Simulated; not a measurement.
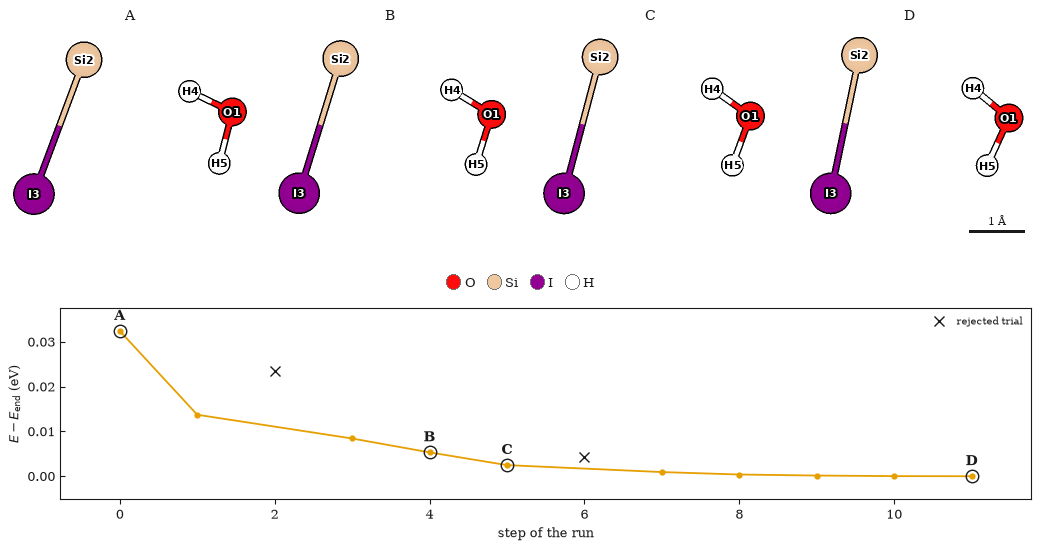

Frames of a relaxation of SiH2OI (charge −1), marked on the history of the run. A ball-and-stick model, seen from a free direction.

These are results of an electronic-structure code, RKS PBE0-D4/def2-TZVPD, not measurements.

Input file:
```yaml
crystal:
  periodic: [false, false, false]
  atoms:
    - {symbol: O, position_ang: [1.393555, -0.968496, 0.143481]}
    - {symbol: Si, position_ang: [-1.731709, -0.089578, 1.143080]}
    - {symbol: I, position_ang: [-1.784590, 1.921986, -0.545843]}
    - {symbol: H, position_ang: [0.451938, -0.778192, 0.504041]}
    - {symbol: H, position_ang: [1.480950, -0.260277, -0.518966]}
basis:
  gaussian: {orbitals: def2-TZVPD}
total_charge: -1
hamiltonian: {xc: pbe0, dispersion: d4}
relax: {f_tol: 0.005, max_steps: 200}
```

Run as
```bash
dft run in.yaml --threads 2 --pin off --events-out ev --progress --plain --max-ram 4352MiB
```

What happens along the run?

Answer. The atom that moves furthest after the best rigid fit is I3 (0.35 Å). By element the largest moves are I 0.35 Å, H 0.26 Å, Si 0.13 Å, O 0.13 Å. Near-neighbour distances that change, for instance: O1–H4 1.026 → 0.992 Å, Si2–I3 2.627 → 2.594 Å, O1–H5 0.974 → 0.962 Å. The energy falls by 0.032 eV in 9 accepted moves (11 points after the start). Largest force component: 0.7 eV/Å at the start, 0.0017 eV/Å at the end. The line search rejected the trial steps at points 2, 6 of the run, counted from 0. From step 0 to 4: I3 moves most (0.12 Å), energy −0.027 eV. From step 4 to 5: I3 moves most (0.10 Å), energy −0.003 eV. From step 5 to 11: I3 moves most (0.13 Å), energy −0.002 eV.

Limits of the set-up: the start holds two separate molecules, 2.4 Å apart at their closest, whose relative position is a soft coordinate.

Run time: the PBE0-D4/def2-TZVPD run behind this (5 atoms in its input) needed 70 s on 2 threads of Arm Neoverse V2. The host was shared with other jobs. The program was a development build.
